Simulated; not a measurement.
```xyz
7

N    -0.1116   -0.0321   -0.9852
H    -0.4692    0.8715   -1.3010
H    -0.0723   -0.0489    0.0575
H     0.8225   -0.1816   -1.3708
H    -0.7331   -0.7740   -1.3132
Cl   -0.2367   -0.2127    2.2174
H     0.8005    0.3778    2.6952
```

Geometry: PBE0-D4/def2-TZVP.

Theory: RKS PBE0-D4/def2-TZVPPD.

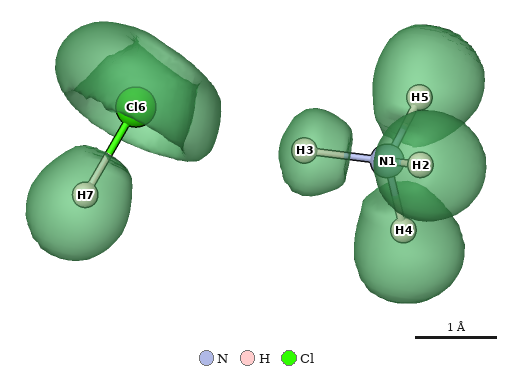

NH₄···HCl (SMILES [NH4+].Cl) (charge +1). Isosurface of the ELF at 0.85 (green), seen at an oblique angle. Only the valence region is drawn (cores and ρ < 0.01 e/Å³ removed).

Where are the electrons localised?

Answer. The ELF exceeds this value in five regions around hydrogen nuclei and one ring or bowl of non-bonding electrons around Cl.

Values along some short contacts:
Cl6···H3 (2.17 Å): the ELF dips to about 0.15 between them: by its geometry a hydrogen bond between the two molecules, with no shared pair. N–H (1.02 Å): the ELF climbs to about 1 towards the hydrogen, as it does in any bond to H (an ordinary covalent bond to hydrogen).

The PBE0-D4/def2-TZVPPD run behind this (7 atoms in its input) took 1.8 s (wall time) on 2 threads of Arm Neoverse V1. Launch command: `dft run in.yaml --threads 2 --pin off --events-out ev --progress --plain --max-ram 5222MiB`. The host was shared, and the program was a development build.
